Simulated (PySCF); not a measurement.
Geometry relaxation, with input and output: C₃H₅ClF

- system: C₃H₅ClF, multiplicity 2, SMILES C[C](F)CCl
- method: PBE0-D3(BJ)/def2-SVP geometry optimisation, gas phase (PySCF 2.14.0)

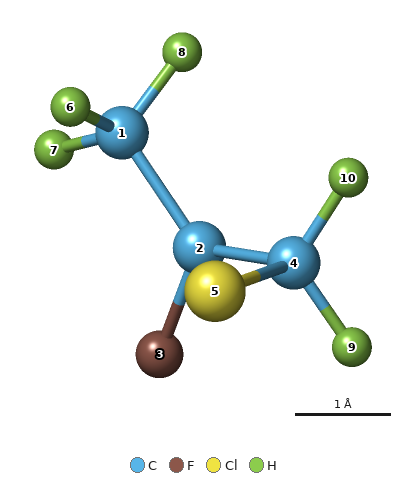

Fig. 1: The input geometry (ball-and-stick view, seen at a tilt; atoms are numbered from 1 in the order of the input).

## Input
```
{"job": {"xc": "PBE0", "basis": "def2-SVP", "d3": "d3bj", "grid": 1, "kind": "geom"}, "charge": 0, "multiplicity": 2}
C      1.308950    -0.359107    -0.254471
C     -0.034574     0.229421    -0.430952
F     -0.068936     1.542738    -0.740389
C     -1.264769    -0.371418    -0.034552
Cl    -1.506920    -0.221872     1.876444
H      1.488740    -0.595882     0.797967
H      2.068927     0.339481    -0.593759
H      1.398749    -1.290264    -0.815020
H     -2.146058     0.131596    -0.417353
H     -1.292397    -1.446582    -0.167217
```

The first line tells a small driver script what to run in PySCF; the rest is the geometry in Å.

Command:
```bash
OMP_NUM_THREADS=1 python <driver script> task.json out
```

## Output
```
step   0  E = -676.62532379  max force = 0.020069
step   1  E = -676.62816584  max force = 0.009731
step   2  E = -676.62836928  max force = 0.005391
step   3  E = -676.62861279  max force = 0.002313
step   4  E = -676.62871590  max force = 0.000990
step   5  E = -676.62883646  max force = 0.001788
step   6  E = -676.62893497  max force = 0.002481
step   7  E = -676.62900153  max force = 0.001788
step   8  E = -676.62903264  max force = 0.000489
step   9  E = -676.62904148  max force = 0.000227
optimisation converged
```

## Trajectory as extended XYZ (Å, eV, eV/Å), 10 frames, from step=0 to step=9
```
10
Properties=species:S:1:pos:R:3:forces:R:3 step=0 energy=-18411.91288
C     1.3090   -0.3591   -0.2545   -0.4160   0.1553   0.0252
C    -0.0346    0.2294   -0.4309    0.4065   0.7314  -0.6289
F    -0.0689    1.5427   -0.7404   -0.0482  -0.6344   0.2782
C    -1.2648   -0.3714   -0.0345   -0.1796   0.2037   1.0320
Cl   -1.5069   -0.2219    1.8764    0.0573  -0.0277  -0.3352
H     1.4887   -0.5959    0.7980    0.0929  -0.0516   0.3874
H     2.0689    0.3395   -0.5938    0.2758   0.2226  -0.1337
H     1.3987   -1.2903   -0.8150    0.0840  -0.3465  -0.1963
H    -2.1461    0.1316   -0.4173   -0.2639   0.1186  -0.2528
H    -1.2924   -1.4466   -0.1672   -0.0088  -0.3715  -0.1759
10
Properties=species:S:1:pos:R:3:forces:R:3 step=1 energy=-18411.99021
C     1.3019   -0.3140   -0.2818    0.0607  -0.1490   0.0919
C    -0.0405    0.2869   -0.4224   -0.0353   0.0174   0.0854
F    -0.0571    1.6169   -0.2868   -0.1117   0.1113   0.0049
C    -1.2887   -0.3837   -0.0361    0.1599  -0.1571  -0.5004
Cl   -1.4492   -0.5770    1.7582   -0.0467   0.0147   0.3636
H     1.5151   -0.5656    0.7777   -0.0195   0.0422  -0.0581
H     2.0682    0.3962   -0.6205   -0.0007  -0.0193  -0.0455
H     1.3898   -1.2451   -0.8617   -0.0063  -0.0014   0.0053
H    -2.1667    0.1796   -0.3816    0.0270  -0.0069   0.0639
H    -1.3163   -1.4071   -0.4424   -0.0273   0.1480  -0.0111
10
Properties=species:S:1:pos:R:3:forces:R:3 step=2 energy=-18411.99575
C     1.3026   -0.3183   -0.2774    0.0399   0.1937   0.0440
C    -0.0346    0.3009   -0.4132   -0.2772  -0.0947   0.0966
F    -0.0969    1.6329   -0.2899    0.2018  -0.0950   0.0026
C    -1.2758   -0.3848   -0.0425    0.0799  -0.0207  -0.2597
Cl   -1.4512   -0.5834    1.7708   -0.0015  -0.0056   0.0302
H     1.5189   -0.5618    0.7812    0.0008   0.0278  -0.0047
H     2.0763    0.3760   -0.6319    0.0356  -0.0189  -0.0266
H     1.3716   -1.2554   -0.8503   -0.0450   0.0160   0.0002
H    -2.1543    0.1794   -0.3811   -0.0122   0.0074   0.0664
H    -1.3002   -1.3984   -0.4631   -0.0220  -0.0100   0.0509
10
Properties=species:S:1:pos:R:3:forces:R:3 step=3 energy=-18412.00238
C     1.3049   -0.3109   -0.2750   -0.0174   0.0063  -0.0426
C    -0.0388    0.2931   -0.4147   -0.0061   0.0088   0.0916
F    -0.0752    1.6248   -0.2826   -0.0228  -0.0573   0.0036
C    -1.2802   -0.3915   -0.0516    0.0504   0.1189  -0.0684
Cl   -1.4516   -0.5990    1.7721    0.0126  -0.0206  -0.0797
H     1.5275   -0.5335    0.7857    0.0092   0.0166   0.0232
H     2.0747    0.3781   -0.6492   -0.0109  -0.0059  -0.0173
H     1.3713   -1.2567   -0.8329   -0.0040  -0.0167   0.0213
H    -2.1581    0.1830   -0.3715   -0.0187   0.0142   0.0316
H    -1.3179   -1.4002   -0.4778    0.0078  -0.0644   0.0366
10
Properties=species:S:1:pos:R:3:forces:R:3 step=4 energy=-18412.00518
C     1.3051   -0.3076   -0.2717   -0.0262  -0.0235  -0.0369
C    -0.0389    0.2940   -0.4113    0.0509   0.0198   0.0082
F    -0.0748    1.6244   -0.2783   -0.0350  -0.0018   0.0152
C    -1.2800   -0.3907   -0.0600   -0.0152   0.0366  -0.0015
Cl   -1.4459   -0.6220    1.7610    0.0004  -0.0186   0.0051
H     1.5362   -0.5077    0.7919    0.0169   0.0150   0.0146
H     2.0723    0.3719   -0.6680   -0.0082  -0.0016  -0.0126
H     1.3643   -1.2652   -0.8100    0.0001  -0.0135   0.0262
H    -2.1606    0.1890   -0.3629    0.0078   0.0051  -0.0118
H    -1.3213   -1.3989   -0.4882    0.0086  -0.0175  -0.0066
10
Properties=species:S:1:pos:R:3:forces:R:3 step=5 energy=-18412.00846
C     1.3059   -0.3012   -0.2660   -0.0265  -0.0374  -0.0195
C    -0.0389    0.2969   -0.4025    0.0896   0.0214  -0.0528
F    -0.0776    1.6258   -0.2667   -0.0283   0.0468   0.0266
C    -1.2796   -0.3904   -0.0717   -0.0703  -0.0631   0.0919
Cl   -1.4441   -0.6736    1.7475   -0.0025   0.0003   0.0091
H     1.5618   -0.4489    0.8010    0.0176   0.0154  -0.0015
H     2.0652    0.3549   -0.7138    0.0030   0.0017  -0.0065
H     1.3485   -1.2846   -0.7568    0.0014  -0.0053   0.0241
H    -2.1602    0.2001   -0.3521    0.0140  -0.0027  -0.0374
H    -1.3245   -1.3920   -0.5162    0.0020   0.0230  -0.0340
10
Properties=species:S:1:pos:R:3:forces:R:3 step=6 energy=-18412.01114
C     1.3073   -0.2934   -0.2608   -0.0152  -0.0263   0.0045
C    -0.0389    0.3005   -0.3914    0.0736   0.0194  -0.0710
F    -0.0828    1.6283   -0.2481   -0.0121   0.0467   0.0302
C    -1.2800   -0.3926   -0.0808   -0.0740  -0.1002   0.1276
Cl   -1.4477   -0.7301    1.7327    0.0010   0.0167  -0.0120
H     1.5962   -0.3780    0.8049    0.0106   0.0141  -0.0105
H     2.0554    0.3319   -0.7684    0.0099   0.0004  -0.0036
H     1.3322   -1.3046   -0.6918   -0.0004   0.0013   0.0114
H    -2.1585    0.2083   -0.3442    0.0088  -0.0067  -0.0399
H    -1.3268   -1.3831   -0.5496   -0.0023   0.0346  -0.0366
10
Properties=species:S:1:pos:R:3:forces:R:3 step=7 energy=-18412.01295
C     1.3087   -0.2859   -0.2580    0.0010  -0.0087   0.0189
C    -0.0397    0.3031   -0.3827    0.0291   0.0148  -0.0539
F    -0.0896    1.6299   -0.2270    0.0007   0.0211   0.0235
C    -1.2808   -0.3978   -0.0845   -0.0393  -0.0730   0.0919
Cl   -1.4524   -0.7699    1.7209    0.0026   0.0202  -0.0234
H     1.6257   -0.3189    0.8026    0.0016   0.0103  -0.0096
H     2.0463    0.3128   -0.8120    0.0082  -0.0022  -0.0037
H     1.3218   -1.3167   -0.6392   -0.0017   0.0036  -0.0011
H    -2.1574    0.2084   -0.3422    0.0005  -0.0079  -0.0229
H    -1.3260   -1.3776   -0.5754   -0.0027   0.0218  -0.0196
10
Properties=species:S:1:pos:R:3:forces:R:3 step=8 energy=-18412.01380
C     1.3095   -0.2799   -0.2579    0.0090   0.0031   0.0162
C    -0.0413    0.3043   -0.3793   -0.0046   0.0081  -0.0242
F    -0.0969    1.6300   -0.2107    0.0047  -0.0032   0.0116
C    -1.2811   -0.4045   -0.0839   -0.0040  -0.0212   0.0251
Cl   -1.4548   -0.7846    1.7155    0.0015   0.0114  -0.0131
H     1.6406   -0.2864    0.7986   -0.0030   0.0055  -0.0030
H     2.0411    0.3058   -0.8341    0.0017  -0.0022  -0.0036
H     1.3191   -1.3192   -0.6147   -0.0015   0.0027  -0.0051
H    -2.1579    0.2004   -0.3450   -0.0039  -0.0065  -0.0036
H    -1.3218   -1.3786   -0.5861    0.0002   0.0023  -0.0003
10
Properties=species:S:1:pos:R:3:forces:R:3 step=9 energy=-18412.01404
C     1.3097   -0.2759   -0.2590    0.0065   0.0038   0.0051
C    -0.0431    0.3045   -0.3803   -0.0111   0.0032  -0.0043
F    -0.1025    1.6292   -0.2039    0.0016  -0.0095   0.0027
C    -1.2806   -0.4098   -0.0825    0.0073   0.0063  -0.0117
Cl   -1.4541   -0.7822    1.7157    0.0004   0.0026   0.0000
H     1.6420   -0.2784    0.7970   -0.0026   0.0028   0.0014
H     2.0398    0.3096   -0.8376   -0.0017   0.0002  -0.0022
H     1.3212   -1.3158   -0.6138    0.0000   0.0012  -0.0021
H    -2.1595    0.1902   -0.3485   -0.0031  -0.0044   0.0034
H    -1.3165   -1.3841   -0.5846    0.0029  -0.0063   0.0077
```

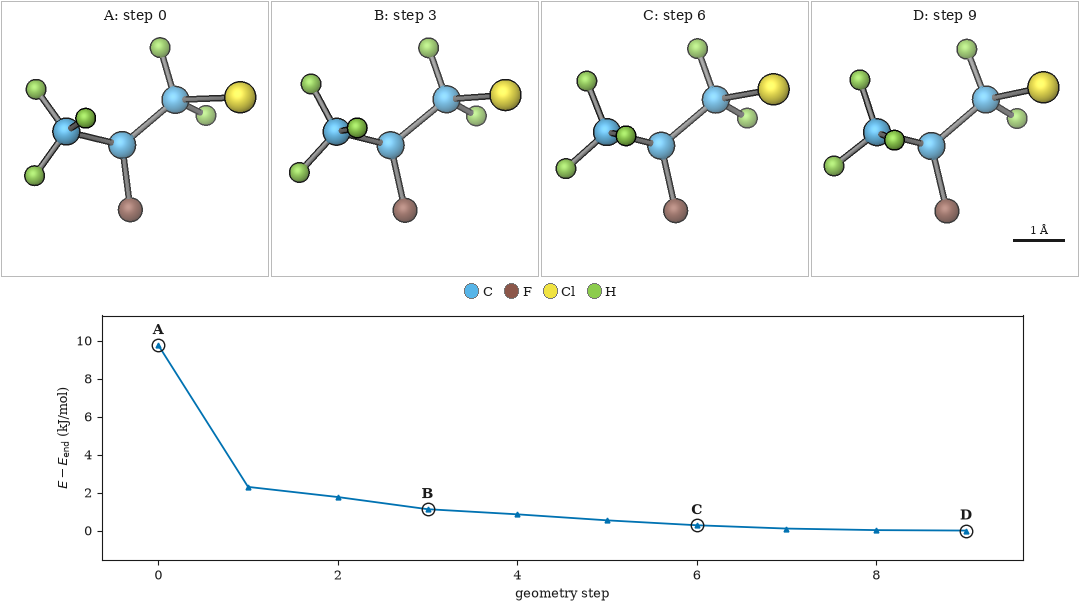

Fig. 2: Frames of the relaxation (ball-and-stick view, seen at a tilt) above the curves, on which the letters mark them (steps are counted from 0).

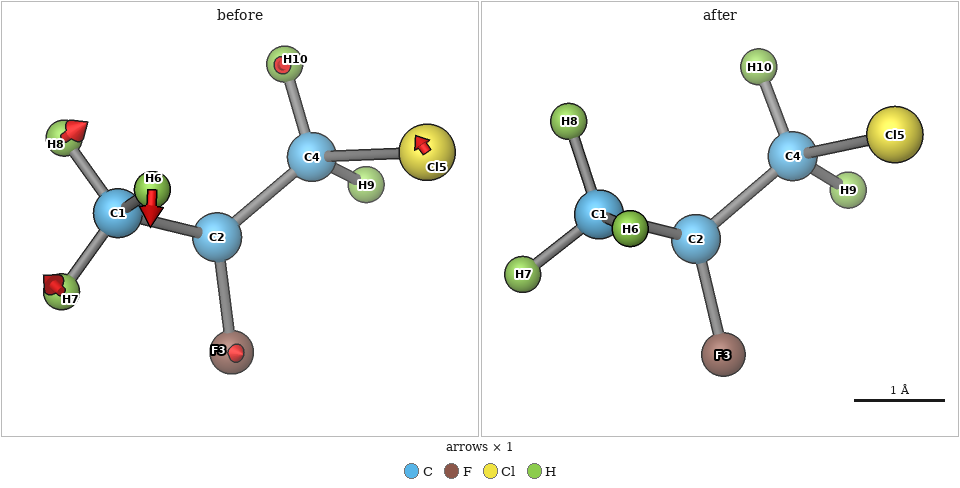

Fig. 3: Before (left) and after (right) the relaxation, at one scale (ball-and-stick view, seen at a tilt). The red arrows give the displacements, at true length. The energy falls by 9.76 kJ/mol in 9 geometry steps. Largest force component: 1 eV/Å at the start, 0.012 eV/Å at the end. The atom that moves furthest after the best rigid fit is H6 (0.44 Å). Largest moves by element: H 0.44 Å, F 0.24 Å, Cl 0.24 Å, C 0.03 Å. Distances before and after: C4–Cl5 1.932 → 1.845 Å, C2–C4 1.425 → 1.460 Å, C1–H7 1.087 → 1.100 Å, C1–H6 1.094 → 1.107 Å. Among the angles that change: Cl5–C4–H10 101.2° → 105.3°, Cl5–C4–H9 102.2° → 105.8°, H9–C4–H10 113.3° → 110.4°. (Atoms are counted from 1 in the order of the input.)

## Results in brief

| quantity | value |
| --- | --- |
| outcome | converged |
| total energy | −676.629041 hartree |
| ⟨S²⟩ | 0.755 |
| dipole moment | 2.15 D |
| point group | C1 |
| hardware | 1 CPU thread, shared host |
| wall time | 39 s |
| peak memory | 0.43 GiB |

Hardware used: one thread of Intel Xeon Platinum 8559C. The machine was shared with other jobs.
